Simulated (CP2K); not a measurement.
# PBE/TZV2P-MOLOPT-PBE-GTH (core potential) run of C3H8O2 (2-methoxyethanol)

Aim: the energy change on altering one bond length of C3H8O2 (2-methoxyethanol) at PBE/TZV2P-MOLOPT-PBE-GTH (core potential), from 2 runs. 

The results are computed with CP2K 2026.2.

### Step 1. The system as given

C3H8O2 has 13 atoms, charge 0, and is taken as a singlet. SMILES: `COCCO`. The coordinates come from a PBE0-D4/def2-TZVP relaxation. This is a higher conformer, about 14 kJ/mol above the lowest found by a separate search.

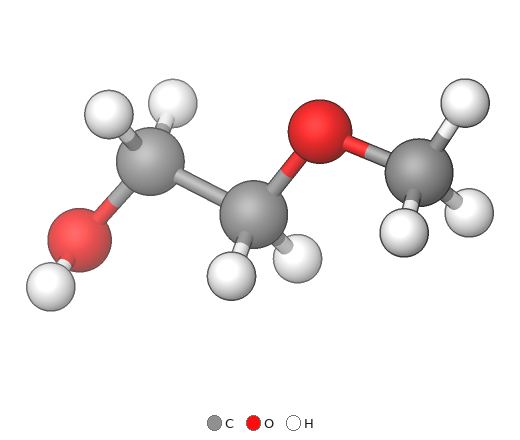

Viewed from a chosen angle; carbon grey, oxygen red, hydrogen white.

### Step 2. The energy at PBE/TZV2P-MOLOPT-PBE-GTH (core potential)

Contents of gas.inp:

```
&FORCE_EVAL
   METHOD QS
   &DFT
      BASIS_SET_FILE_NAME BASIS_MOLOPT_UZH
      POTENTIAL_FILE_NAME POTENTIAL_UZH
      CHARGE 0
      MULTIPLICITY 1
      &QS
         METHOD GPW
         EPS_DEFAULT 1.0E-10
      &END QS
      &MGRID
         CUTOFF 400
         REL_CUTOFF 50
         NGRIDS 4
      &END MGRID
      &POISSON
         PERIODIC NONE
         POISSON_SOLVER MULTIPOLE
      &END POISSON
      &SCF
         SCF_GUESS ATOMIC
         EPS_SCF 1.0E-06
         MAX_SCF 80
         ADDED_MOS 5
         &DIAGONALIZATION
            ALGORITHM STANDARD
         &END DIAGONALIZATION
         &MIXING
            METHOD DIRECT_P_MIXING
            ALPHA 0.4
         &END MIXING
      &END SCF
      &XC
         &XC_FUNCTIONAL PBE
         &END XC_FUNCTIONAL
      &END XC
      &PRINT
         &MOMENTS
            PERIODIC F
            REFERENCE COM
            MAX_MOMENT 1
         &END MOMENTS
         &MO ON
            ENERGIES T
            OCCUPATION_NUMBERS T
            NDIGITS 6
            &EACH
               QS_SCF 0
            &END EACH
            ADD_LAST NUMERIC
         &END MO
         &HIRSHFELD OFF
         &END HIRSHFELD
      &END PRINT
   &END DFT
   &SUBSYS
      &CELL
         ABC [angstrom] 11.1 11.2 10.1
         PERIODIC NONE
      &END CELL
      &COORD
         UNIT bohr
         C      2.8349671     2.1195168     1.8345461
         O      0.3067026     1.6026767     1.2509987
         C      0.0453534    -0.3943858    -0.4643057
         C     -2.7399139    -0.7632604    -1.0066571
         O     -3.1524411    -2.7395360    -2.7448272
         H      2.8595336     3.6874226     3.1705825
         H      3.7652793     0.4792345     2.7053319
         H      3.9123000     2.6584667     0.1432412
         H      0.8528334    -2.1474848     0.3284344
         H      1.0559790     0.0026456    -2.2378137
         H     -3.7541299    -1.0718527     0.7757326
         H     -3.5048750     0.9480756    -1.8676163
         H     -2.6981510    -4.3083866    -1.9534099
      &END COORD
      &TOPOLOGY
         &CENTER_COORDINATES
         &END CENTER_COORDINATES
      &END TOPOLOGY
      &KIND C
         BASIS_SET TZV2P-MOLOPT-PBE-GTH-q4
         POTENTIAL GTH-PBE-q4
      &END KIND
      &KIND O
         BASIS_SET TZV2P-MOLOPT-PBE-GTH-q6
         POTENTIAL GTH-PBE-q6
      &END KIND
      &KIND H
         BASIS_SET TZV2P-MOLOPT-PBE-GTH-q1
         POTENTIAL GTH-PBE-q1
      &END KIND
   &END SUBSYS
&END FORCE_EVAL

&GLOBAL
   PROJECT_NAME gas
   RUN_TYPE ENERGY
   PRINT_LEVEL MEDIUM
&END GLOBAL
```

The run is started by

```
$ OMP_NUM_THREADS=1 cp2k.psmp -i gas.inp > gas.out 2>&1
```

Log:

```text
CP2K| version string:                                       CP2K version 2026.2
[...]
 GLOBAL| Method name                                                        CP2K
[...]
 GLOBAL| Run type                                                         ENERGY
[...]
 DFT| Spin restricted Kohn-Sham (RKS) calculation                            RKS
 DFT| Multiplicity                                                             1
[...]
 DFT| Charge                                                                   0
[...]
 FUNCTIONAL| PBE:
 QS| Method:                                                                 GPW
[...]
 QS| Density cutoff [a.u.]:                                                200.0
[...]
 QS| Relative density cutoff [a.u.]:                                        25.0
[...]
                             - Atoms:                                         13
[...]
                             - Spherical basis functions:                    257
[...]
 Number of electrons:                                                         32
[...]
     1 P_Mix/Diag. 0.40E+00    1.1     0.76707784       -53.4467974291 -5.34E+01
[...]
    14 DIIS/Diag.  0.13E-05    1.2     0.00000049       -53.8473675203 -2.80E-12
  *** SCF run converged in    14 steps ***
[...]
  Overlap energy of the core charge distribution:               0.00000190818341
  Self energy of the core charge distribution:               -134.32890994223416
  Core Hamiltonian energy:                                     40.50741512677752
  Hartree energy:                                              55.15895123087176
  Exchange-correlation energy:                                -15.18482584394536
  Total energy:                                               -53.84736752034684
[...]
                     Mulliken Population Analysis
 #  Atom  Element  Kind  Atomic population                           Net charge
       1     C        1          3.690603                              0.309397
       2     O        2          6.577325                             -0.577325
       3     C        1          3.409690                              0.590310
       4     C        1          3.469645                              0.530355
       5     O        2          6.459337                             -0.459337
       6     H        3          0.994528                              0.005472
       7     H        3          1.054932                             -0.054932
       8     H        3          1.051344                             -0.051344
       9     H        3          1.131344                             -0.131344
      10     H        3          1.106485                             -0.106485
      11     H        3          1.080715                             -0.080715
      12     H        3          1.052960                             -0.052960
[...]
  Dipole moment [Debye]
    X=  0.1450845E+01 Y= -0.6734005E+00 Z=  0.1026445E+01  Total=      1.9005290
 ENERGY| Total FORCE_EVAL ( QS ) energy [hartree]            -53.847367520346843
[...]
```

Wall time 19 s (1 thread of AMD EPYC 9R45 (Zen 5), shared host); peak memory 0.98 GiB.

### Step 3. The distorted shape, same level

Contents of molecule.xyz:

```xyz
13

C      1.569347     1.649976     1.424629
O      0.231447     1.376476     1.115829
C      0.024000    -0.208700    -0.245700
C     -1.449900    -0.403900    -0.532700
O     -1.668200    -1.449700    -1.452500
H      1.582347     2.479676     2.131629
H      2.061647     0.781976     1.885429
H      2.139447     1.935176     0.529629
H      0.451300    -1.136400     0.173800
H      0.558800     0.001400    -1.184200
H     -1.986600    -0.567200     0.410500
H     -1.854700     0.501700    -0.988300
H     -1.427800    -2.279900    -1.033700
```

Contents of gas.inp:

```
&GLOBAL
   PROJECT gas
   RUN_TYPE ENERGY
   PRINT_LEVEL MEDIUM
&END

&FORCE_EVAL
   METHOD Quickstep
   &DFT
      BASIS_SET_FILE_NAME BASIS_MOLOPT_UZH
      POTENTIAL_FILE_NAME POTENTIAL_UZH
      # Quickstep
      &QS
         METHOD GPW
         EPS_DEFAULT 1.0E-10
      &END
      # real-space grids
      &MGRID
         CUTOFF 400
         REL_CUTOFF 50
         NGRIDS 4
      &END
      &POISSON
         PERIODIC NONE
         POISSON_SOLVER MULTIPOLE
      &END
      # self-consistent field
      &SCF
         SCF_GUESS ATOMIC
         EPS_SCF 1.0E-06
         MAX_SCF 50
         &OT
            MINIMIZER DIIS
            PRECONDITIONER FULL_SINGLE_INVERSE
         &END
         &OUTER_SCF
            EPS_SCF 1.0E-06
            MAX_SCF 5
         &END
      &END
      # exchange and correlation
      &XC
         &XC_FUNCTIONAL PBE
         &END
      &END
      # extra output
      &PRINT
         &MOMENTS
            PERIODIC F
            REFERENCE COM
            MAX_MOMENT 1
         &END
         &MO_CUBES
            NLUMO 5
            NHOMO -1
            WRITE_CUBE F
         &END
         &HIRSHFELD OFF
         &END
      &END
   &END
   # structure
   &SUBSYS
      &CELL
         ABC 11.1 11.8 10.6
         PERIODIC NONE
      &END
      &TOPOLOGY
         COORD_FILE_NAME molecule.xyz
         COORD_FILE_FORMAT XYZ
         &CENTER_COORDINATES
         &END
      &END
      &KIND C
         BASIS_SET TZV2P-MOLOPT-PBE-GTH-q4
         POTENTIAL GTH-PBE-q4
      &END
      &KIND O
         BASIS_SET TZV2P-MOLOPT-PBE-GTH-q6
         POTENTIAL GTH-PBE-q6
      &END
      &KIND H
         BASIS_SET TZV2P-MOLOPT-PBE-GTH-q1
         POTENTIAL GTH-PBE-q1
      &END
   &END
&END
```

The run is started by

```
$ OMP_NUM_THREADS=1 cp2k.psmp gas.inp > gas.out
```

Log, cut to the lines that bear on the results:

```text
CP2K| version string:                                       CP2K version 2026.2
[...]
 GLOBAL| Method name                                                        CP2K
[...]
 GLOBAL| Run type                                                         ENERGY
[...]
 DFT| Spin restricted Kohn-Sham (RKS) calculation                            RKS
 DFT| Multiplicity                                                             1
[...]
 DFT| Charge                                                                   0
[...]
 FUNCTIONAL| PBE:
 QS| Method:                                                                 GPW
[...]
 QS| Density cutoff [a.u.]:                                                200.0
[...]
 QS| Relative density cutoff [a.u.]:                                        25.0
[...]
                             - Atoms:                                         13
[...]
                             - Spherical basis functions:                    257
[...]
 Number of electrons:                                                         32
[...]
     1 OT DIIS     0.80E-01    1.1     0.09815499       -49.9849021936 -5.00E+01
[...]
    39 OT DIIS     0.80E-01    1.1     0.00000098       -53.7655237135 -8.01E-10
  *** SCF run converged in    39 steps ***
[...]
  Overlap energy of the core charge distribution:               0.00000190603408
  Self energy of the core charge distribution:               -134.32890994223416
  Core Hamiltonian energy:                                     39.95556083475370
  Hartree energy:                                              55.60292293308047
  Exchange-correlation energy:                                -14.99509944518099
  Total energy:                                               -53.76552371354691
[...]
                     Mulliken Population Analysis
 #  Atom  Element  Kind  Atomic population                           Net charge
       1     C        1          3.663969                              0.336031
       2     O        2          6.562204                             -0.562204
       3     C        1          3.653074                              0.346926
       4     C        1          3.474632                              0.525368
[...]
  Dipole moment [Debye]
    X=  0.9760581E+00 Y= -0.1907900E+01 Z= -0.1461779E-01  Total=      2.1431250
[...]
 HOMO - LUMO gap [eV] :    2.139213
 ENERGY| Total FORCE_EVAL ( QS ) energy [hartree]            -53.765523713546912
[...]
```

Run time: 47 s. Hardware: 1 thread of AMD EPYC 9R45 (Zen 5), shared host; peak memory 1 GiB.

### Step 4. Results

Level: PBE/TZV2P-MOLOPT-PBE-GTH (core potential).

| quantity | value |
| --- | --- |
| first shape: total energy | -53.84737 Eh |
| first shape: dipole moment | 1.90 D |
| first shape: HOMO energy | -5.96 eV |
| first shape: LUMO energy | 0.29 eV |
| first shape: HOMO–LUMO gap | 6.25 eV |
| distorted shape: total energy | -53.76552 Eh |
| distorted shape: dipole moment | 2.14 D |
| distorted shape: HOMO energy | -5.36 eV |
| distorted shape: LUMO energy | -3.23 eV |
| distorted shape: HOMO–LUMO gap | 2.14 eV |
| energy change with the O2–C3 bond stretched from 1.400 to 2.100 Å | 2.227 eV |

**Reading.** One bond (distorted shape) is far stretched, which a spin-restricted single reference describes badly; a broken-symmetry solution may lie lower. With the O2–C3 bond stretched from 1.400 to 2.100 Å the energy rises by 2.23 eV (215 kJ/mol). The first shape isn't relaxed at this level, so the change isn't measured from a minimum. A restricted reference can't describe the breaking bond well at this length.
